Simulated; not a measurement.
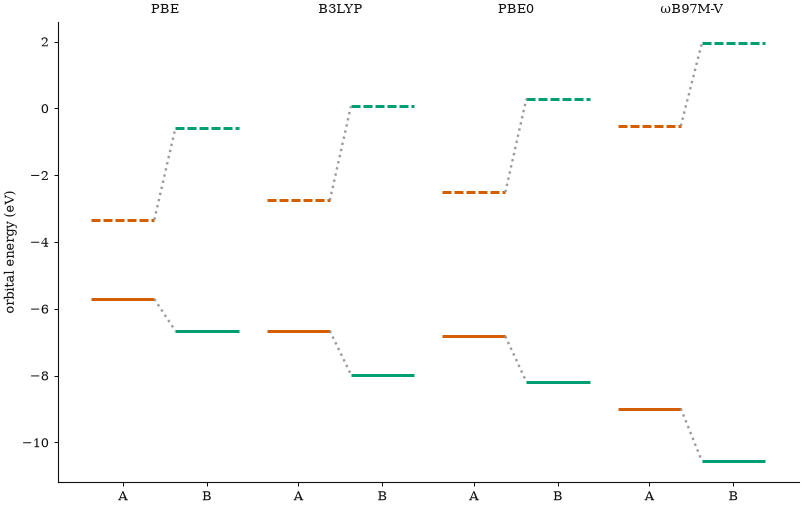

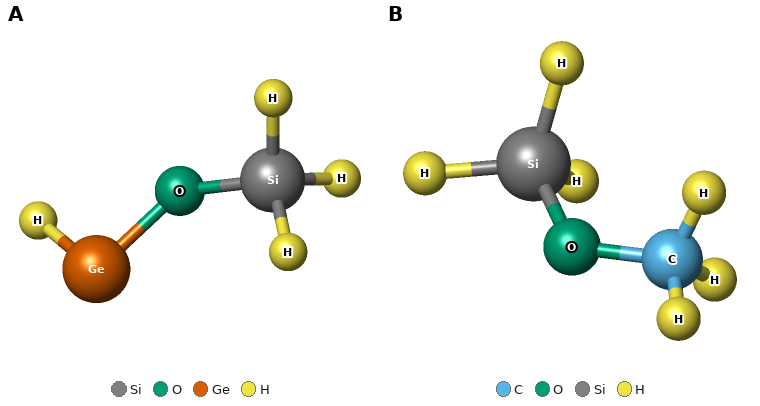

One change: A, GeSiH₄O (SMILES [SiH3][O][GeH]), becomes B, CH₆OSi (SMILES CO[SiH3]). GeH on O is replaced by CH₃. HOMO (solid) and LUMO (dashed) computed in def2-TZVPP at PBE0-D4/def2-TZVP geometries, both minima by their frequencies, gas phase. Empty levels above zero depend strongly on the basis.

Question: What does the change do to HOMO and LUMO?

Answer: PBE: the HOMO falls by 0.96 eV, the LUMO rises by 2.74 eV, and the separation goes from 2.38 to 6.08 eV. B3LYP: the HOMO falls by 1.31 eV, the LUMO rises by 2.81 eV, and the separation goes from 3.91 to 8.03 eV. PBE0: the HOMO falls by 1.37 eV, the LUMO rises by 2.80 eV, and the separation goes from 4.31 to 8.48 eV. ωB97M-V: the HOMO falls by 1.57 eV, the LUMO rises by 2.48 eV, and the separation goes from 8.46 to 12.51 eV.

Question: Do the functionals agree on the effect?

Answer: They agree on the direction for both levels; the HOMO shift lies between −1.57 and −0.96 eV and the LUMO shift between 2.48 and 2.81 eV, while the separations themselves differ by up to 6.4 eV between functionals.
